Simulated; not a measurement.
## Single-point calculation, with input and output: GdB$_{2}$

The run: single-point calculation of GdB$_{2}$ (P6/mmm, 3 atoms in the cell). Method and program: DFT, revPBE, plane waves, PAW, Ueff = 6 eV on Gd f, spin-polarised.

The structure was built on a prototype by a generator; it need not be a known phase. Figures and captions count atoms from 1; the log counts them from 0 in places.

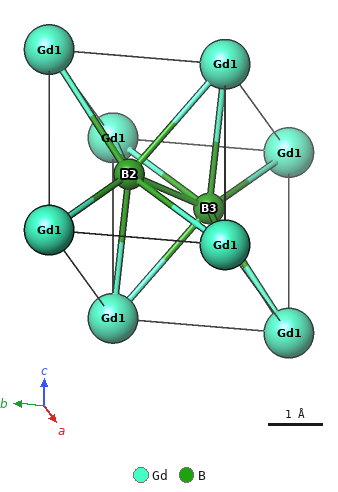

*The structure as given in the input (ball-and-stick view of the cell of the calculation, seen at an oblique angle; atoms are numbered from 1 in the order of the input). An atom can appear more than once, as a periodic image.*

Near neighbours in the periodic cell (some may lie outside the picture): Gd has 12 B at 2.75 Å; B has 3 B at 1.91 Å and 6 Gd at 2.75 Å.

### Input file
```yaml
crystal:
  lattice:
    - [3.306115201334, -2.791893421206e-11, 0.0]
    - [-1.653057600643, 2.863179752207, 0.0]
    - [0.0, 0.0, 3.957172161428]
  atoms:
    - { symbol: Gd, position: [-1.353667052907e-34, -1.517949579512e-34, 0.0], spin: 7.0 }
    - { symbol: B, position: [0.3333333333333, 0.6666666666667, 0.5] }
    - { symbol: B, position: [0.6666666666667, 0.3333333333333, 0.5] }
basis:
  ecutwfc: 420
  ecutrho_ratio: 4
kpoints:
  mp_grid: { grid: [3, 3, 2] }
hamiltonian:
  xc: revpbe
  hubbard: { sites: [{ species: Gd, l: f, u_eff: 6.0 }] }
scf:
  occupations: { method: gaussian, width: 0.05 }
output:
  forces: true
  stress: true
  write_density: true
  write_potential: true
  elf: true
  volumetric_format: npy
magnetization:
  spin_polarized: true
```

Hardware: 4 threads of Arm Neoverse V1, 24 GiB of memory available, shared host.

Launch command:
```bash
dft run input.yaml --threads 4 --pin off --max-ram 6144MiB --backend cpu --events-out ev --progress --plain --runs-dir out
```

### The program's output
```
Gd: projections on atomic orbitals take those of the free atom [Kr 4d10] 4f7 5s2 5p6 5d1 6s2, of charge +0.00 (hamiltonian.pseudopotentials.projection_atoms); the dataset's partial waves leave at most 2.5e-4 of an orbital's norm unspanned inside its sphere
B: projections on atomic orbitals take those of the free atom [He] 2s2 2p1, of charge +0.00 (hamiltonian.pseudopotentials.projection_atoms); the dataset's partial waves leave at most 3.0e-9 of an orbital's norm unspanned inside its sphere
Engine: dft, aarch64-unknown-linux-gnu
Pseudopotentials: kind: paw
Pseudopotential: Gd, paw, valence charge 18, recommended cutoff 420 eV (normal), Gd.paw
Pseudopotential: B, paw, valence charge 3, recommended cutoff 420 eV (normal), B.paw
Functional definition: revPBE
  parameter kappa = 1.245
  parameter beta = 0.06672455060314922
  exchange = pbe_x(kappa = kappa, mu = beta*pi^2/3)
  correlation = pbe_c(beta = beta)
Crystal: 3 atoms, lattice volume = 37.459 Å³
Basis set: ecut = 420 eV, 745 PW (Γ), exchange–correlation on 48×48×54 points (8 copies of the dense FFT grid, shifted against one another)
Bands: 20, of which v1, the nominal top of the filled ones, is band 12 counted from 1 (11 counted from 0)
Symmetry: 24 space group operations
Space group: P6/mmm (ITA 191), of the structure as read, at distance tolerance 3.3e-5 Å
Magnetic group: BNS 191.233 (UNI 1463), of the structure as read, at distance tolerance 3.3e-5 Å
k-points: 6 of 18
Non-local potential: Gd, projectors of the file, l = 0: 3, l = 1: 2, l = 2: 2, l = 3: 3
Non-local potential: B, projectors of the file, l = 0: 2, l = 1: 2, l = 2: 1
PAW form: soft (Blöchl's): semilocal exchange-correlation on the pseudo side does not see the compensation charge
PAW frozen core: Gd, regenerated for the run's functional, and the local potential with it (the file was generated under x = pbe(κ = 0.804, μ = 0.2195149727645171), c = pbe(β = 0.06672455060314922))
PAW frozen core: B, regenerated for the run's functional, and the local potential with it (the file was generated under x = pbe(κ = 0.804, μ = 0.2195149727645171), c = pbe(β = 0.06672455060314922))
PAW one-centre angular grid: Gd, 590 points (default); XC on 64 Gauss nodes
PAW one-centre angular grid: B, 110 points (default); XC on 64 Gauss nodes
Initial density: superposition of atomic densities (chi_scale 0.1, normalization cell, long waves kept (reshape's long-wave potential 0.00 eV rms))
Starting moments: Σ|m| = 7 μB on 1 of 3 sites
Initial wavefunctions: pseudopotential atomic-orbital guess
Functional: x = revpbe(κ = 1.245, μ = 0.2195149727645171), c = pbe(β = 0.06672455060314922)
SCF iter   1: F=—  HF=-9654.375182 eV  |F-HF|=—  |Δ(HF+E_count)|=         —  Δρ=7.08e-2 (↑2.73e-2 ↓7.08e-2)  dr2=4.42e0  dr2_m=3.28e-1  M=7.556 μB ∫|m|=7.556 μB  β_m=0.30  ethr=3.10e-3  ⟨swp⟩=5.7  Hψ=1083  notcnv=0
Mixer restart at iter 1: flushing history
preconditioner: auto → none  [insulator: Δε(μ)=0.206 eV  Ē_g=13.677 eV  σ=0.050 eV  W_gap=0.50  n_scr=8 (ndim 8)  ℏωp=28.5 eV  f_vac=0.000  D(μ)=3.77/eV (n_scr^D=52)  ε∞_Penn≈5.3]
SCF iter   2: F=—  HF=-9654.051417 eV  |F-HF|=—  |Δ(HF+E_count)|=   3.24e-1  Δρ=4.03e-2 (↑2.08e-2 ↓4.03e-2)  dr2=2.10e-1  dr2_m=2.63e-1  M=7.667 μB ∫|m|=7.673 μB  β_m=0.35  ethr=3.10e-3  ⟨swp⟩=3.4  Hψ=632  notcnv=0  defer=15
SCF iter   3: F=—  HF=-9654.335700 eV  |F-HF|=—  |Δ(HF+E_count)|=   2.84e-1  Δρ=2.64e-2 (↑1.36e-2 ↓2.64e-2)  dr2=7.63e-2  dr2_m=1.15e-1  M=7.667 μB ∫|m|=7.681 μB  β_m=0.64  ethr=8.74e-4  ⟨swp⟩=2.2  Hψ=370  notcnv=0  defer=17
SCF iter   4: F=—  HF=-9654.604601 eV  |F-HF|=—  |Δ(HF+E_count)|=   2.69e-1  Δρ=7.53e-4 (↑7.53e-4 ↓5.43e-4)  dr2=3.10e-4  dr2_m=7.47e-5  M=7.667 μB ∫|m|=7.699 μB  β_m=0.66  ethr=3.18e-4  ⟨swp⟩=2.8  Hψ=539  notcnv=0  defer=17
SCF iter   5: F=—  HF=-9654.604788 eV  |F-HF|=—  |Δ(HF+E_count)|=   1.86e-4  Δρ=3.57e-4 (↑3.57e-4 ↓3.31e-4)  dr2=1.14e-5  dr2_m=3.35e-5  M=7.667 μB ∫|m|=7.701 μB  β_m=0.69  ethr=1.29e-6  ⟨swp⟩=2.1  Hψ=414  notcnv=0  defer=17
SCF iter   6: F=—  HF=-9654.604965 eV  |F-HF|=—  |Δ(HF+E_count)|=   1.78e-4  Δρ=1.21e-4 (↑1.21e-4 ↓1.08e-4)  dr2=2.41e-6  dr2_m=3.62e-6  M=7.667 μB ∫|m|=7.702 μB  β_m=0.73  ethr=4.74e-8  ⟨swp⟩=2.1  Hψ=384  notcnv=0  defer=17
SCF iter   7: F=—  HF=-9654.604986 eV  |F-HF|=—  |Δ(HF+E_count)|=   2.09e-5  Δρ=4.74e-5 (↑3.15e-5 ↓4.74e-5)  dr2=3.37e-7  dr2_m=5.12e-7  M=7.667 μB ∫|m|=7.702 μB  β_m=0.82  ethr=1.00e-8  ⟨swp⟩=2.2  Hψ=384  notcnv=0  defer=17
SCF iter   8: F=-9654.604988 eV  HF=-9654.604988 eV  |F-HF|=3.31e-8  |Δ(HF+E_count)|=   2.01e-6  Δρ=8.27e-6 (↑5.51e-6 ↓8.27e-6)  dr2=7.80e-9  dr2_m=1.57e-8  M=7.667 μB ∫|m|=7.703 μB  ethr=4.17e-10  ⟨swp⟩=10.4  Hψ=1745  notcnv=0
SCF 1 converged in 8 iterations: F = -9654.604988 eV  dr2 = 7.80e-9
  greatest PAW one-centre occupation: 0.999 electrons in one spin orbital (limit 2), on the Gd atom at site 0 (counted from 0), in its partial waves of l = 0
```

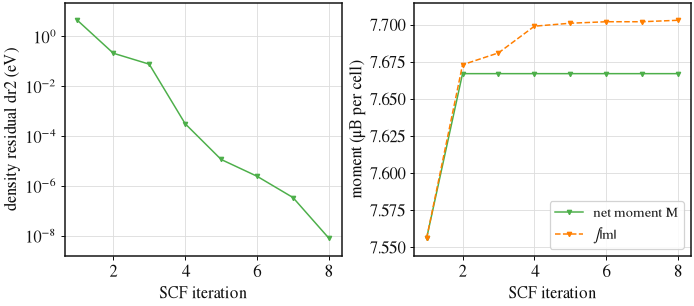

*Convergence of the self-consistent field: density residual dr2 and magnetic moment against the SCF iteration.*

The residual falls at every step. The net moment goes from 7.6 to 7.7 μB per cell.

```
SCF converged after 8 iterations
Magnetization: 7.6667 μB (15.8333 up, 8.1667 down)
Absolute magnetization: 7.7039 μB (∫|ρ↑−ρ↓|, with the PAW one-centre terms)
Spin contamination: 0.0131 ħ² per cell (⟨S²⟩ above its minimum at these occupations)
Per-site moments (μB) at R_I (Å): [(7.1609997619548444, 1.1340576146214913), (0.007582988426338642, 0.7873744318531009), (0.007582988426338668, 0.7873744318531009)]
Free energy (F): -9654.604988 eV
Harris-Foulkes:  -9654.604988 eV  (|F-HF|=3.31e-8)
Internal energy: -9654.604684 eV  (E = F + TS)
E sigma→0 (E₀):  -9654.604836 eV
Entropy (-TS):   -0.000305 eV (-0.102 meV/atom)
Fermi energy:    14.312393 eV
--- Per-component energies (eV) ---
  E_band       = 54.566197
  E_kinetic    = 504.125761
  E_local      = -1926.945003  (includes V_loc(G=0)·N_el)
  E_nonlocal   = 303.309962
  E_hartree    = 816.031457
  E_xc         = -300.960736
  E_vxc        = -333.371348  (∫ρ·V_xc dr)
  E_hubbard    = 0.100269  (on-site DFT+U / exact-exchange correction)
  E_vhub       = -20.829524  (the Hubbard potential's part of the band-sum identity)
  E_paw        = -6612.141766  (= ΣΔE_a)
  E_vpaw       = -103.784901  (= ΣTr[D̂ρ^β])
  E_aug_tail   = -0.000005  (compensation charges beyond the density's cutoff)
  E_ewald      = -2438.011249
  E_core_change = -0.113375  (= ΣΔE_core)
  E_smearing   = -0.000305  (= −TS)
  E_closure    = 0.000000  (closes the sum)
  Σ components = -9654.604988   (vs F -9654.604988, Δ=0.00e0)
--- Forces (eV/Å), atoms counted from 1 ---
  atom   1  Gd     0.00000000     0.00000000     0.00000000
  atom   2  B      0.00000000    -0.00000000     0.00000000
  atom   3  B     -0.00000000     0.00000000     0.00000000
  max |Σ_I F_I| component: 1.11e-16 eV/Å
--- Stress (GPa, compression-positive) ---
       -2.504990      -0.000000       0.000000
       -0.000000      -2.504990       0.000000
        0.000000       0.000000       6.805447
  P = ⅓ Tr σ = 0.5985 GPa (5.985 kbar)
--- Band table (eV; the first three rows and the last of 12) ---
  k-point 0 ↑: bands = ["-29.7925", "-7.2636", "-6.6909", "-6.6909", "3.4167", "7.4061", "7.5486", "7.6172", "7.6172", "7.6651", "7.6651", "7.7414", "12.8583", "13.0862", "13.4124", "13.4124", "19.0820", "19.0820", "19.5703", "19.9008"]
  k-point 1 ↑: bands = ["-29.7842", "-7.5860", "-6.6738", "-6.6738", "5.2049", "7.4121", "7.5569", "7.5743", "7.5743", "7.7031", "7.7031", "7.7415", "8.9312", "14.6822", "14.6822", "16.5260", "16.6413", "16.6413", "16.8494", "16.8494"]
  k-point 2 ↑: bands = ["-29.6964", "-7.6797", "-7.0752", "-6.9117", "5.2679", "7.5410", "7.5524", "7.5768", "7.5800", "7.6321", "7.6650", "7.6846", "9.6629", "11.9265", "13.0422", "13.5967", "17.9587", "18.3567", "18.7818", "20.2457"]
  k-point 5 ↓: bands = ["-26.4057", "-5.2064", "-5.2064", "-4.9021", "7.3196", "7.3196", "11.2726", "14.2214", "14.2214", "18.6414", "18.8095", "18.8095", "18.9220", "18.9220", "18.9923", "19.1001", "20.9639", "22.3466", "22.3466", "22.9631"]
Occupation matrices written to [file]
```

### File rho_z.tsv
```
# z_ang	rho[e/angstrom^3]	rho_spin[e/angstrom^3]
# format = dft-planar-average/11
# lattice	3.306115201	-0.000000000	0.000000000
# lattice	-1.653057601	2.863179752	0.000000000
# lattice	0.000000000	0.000000000	3.957172161
# sites	3
# site	64	-0.000000000	-0.000000000	0.000000000
# site	5	0.000000000	1.908786501	1.978586081
# site	5	1.653057601	0.954393251	1.978586081
0.000000	1.646625e0	1.009206e0
0.146562	1.555214e0	9.035245e-1
0.293124	1.306885e0	6.456062e-1
0.439686	9.784126e-1	3.660259e-1
0.586248	6.700487e-1	1.682780e-1
0.732810	4.500668e-1	7.082788e-2
0.879372	3.290525e-1	3.476287e-2
1.025934	2.836581e-1	2.174850e-2
1.172495	2.873421e-1	1.552565e-2
1.319057	3.205041e-1	1.182942e-2
1.465619	3.663410e-1	9.016181e-3
1.612181	4.074944e-1	6.227612e-3
1.758743	4.316396e-1	3.472447e-3
1.905305	4.395776e-1	1.608706e-3
2.051867	4.395776e-1	1.608706e-3
2.198429	4.316396e-1	3.472447e-3
2.344991	4.074944e-1	6.227612e-3
2.491553	3.663410e-1	9.016181e-3
2.638115	3.205041e-1	1.182942e-2
2.784677	2.873421e-1	1.552565e-2
2.931239	2.836581e-1	2.174850e-2
3.077801	3.290525e-1	3.476287e-2
3.224363	4.500668e-1	7.082788e-2
3.370924	6.700487e-1	1.682780e-1
3.517486	9.784126e-1	3.660259e-1
3.664048	1.306885e0	6.456062e-1
3.810610	1.555214e0	9.035245e-1
```

### File v_z.tsv
```
# z_ang	v_es[eV]	v_tot_up[eV]	v_tot_dn[eV]
# format = dft-planar-average/11
# xc	revpbe
# density_cutoff_ev	1680
# datasets	Gd=:simpson_from_first_knot:soft:shift=236420	B=:simpson_from_first_knot:soft:shift=306871
# lattice	3.306115201	-0.000000000	0.000000000
# lattice	-1.653057601	2.863179752	0.000000000
# lattice	0.000000000	0.000000000	3.957172161
# sites	3
# site	64	-0.000000000	-0.000000000	0.000000000
# site	5	0.000000000	1.908786501	1.978586081
# site	5	1.653057601	0.954393251	1.978586081
0.000000	-6.416359e-1	-1.485261e1	-1.340741e1
0.146562	-1.910230e-1	-1.426076e1	-1.287962e1
0.293124	1.093394e0	-1.255251e1	-1.133885e1
0.439686	3.046125e0	-9.926200e0	-8.935037e0
0.586248	5.495051e0	-6.663907e0	-5.900030e0
0.732810	8.188615e0	-3.189409e0	-2.625620e0
0.879372	1.067908e1	-1.132351e-1	2.887976e-1
1.025934	1.234600e1	1.836556e0	2.124460e0
1.172495	1.285270e1	2.261493e0	2.491623e0
1.319057	1.197730e1	1.014063e0	1.235985e0
1.465619	9.499542e0	-1.939126e0	-1.707378e0
1.612181	6.060548e0	-5.783468e0	-5.592340e0
1.758743	2.930150e0	-9.300563e0	-9.167309e0
1.905305	1.127506e0	-1.135700e1	-1.125552e1
2.051867	1.127506e0	-1.135700e1	-1.125552e1
2.198429	2.930150e0	-9.300563e0	-9.167309e0
2.344991	6.060548e0	-5.783468e0	-5.592340e0
2.491553	9.499542e0	-1.939126e0	-1.707378e0
2.638115	1.197730e1	1.014063e0	1.235985e0
2.784677	1.285270e1	2.261493e0	2.491623e0
2.931239	1.234600e1	1.836556e0	2.124460e0
3.077801	1.067908e1	-1.132351e-1	2.887976e-1
3.224363	8.188615e0	-3.189409e0	-2.625620e0
3.370924	5.495051e0	-6.663907e0	-5.900030e0
3.517486	3.046125e0	-9.926200e0	-8.935037e0
3.664048	1.093394e0	-1.255251e1	-1.133885e1
3.810610	-1.910230e-1	-1.426076e1	-1.287962e1
```

### Key numbers

- outcome: converged
- space group (tolerance 0.01 Å): P6/mmm (191)
- electrons treated: 24
- free energy: −9654.6050 eV
- Fermi energy: 14.312 eV
- net moment of the cell: 7.67 μB
- integrated absolute moment: 7.70 μB
- pressure: 0.60 GPa
- largest force (length of the vector): under 0.001 eV/Å
- wall time: 1.1 s (CPU time 2.9 s)
- peak memory: 0.34 GiB

Settings chosen away from the usual ones: hamiltonian.xc = "revpbe", kpoints.mp_grid.grid = [3, 3, 2]. These settings are looser than, or depart from, a standard set-up, so the numbers are not reference values for this system. DFT+U on an f shell has many self-consistent states, and spin–orbit coupling is left out here.
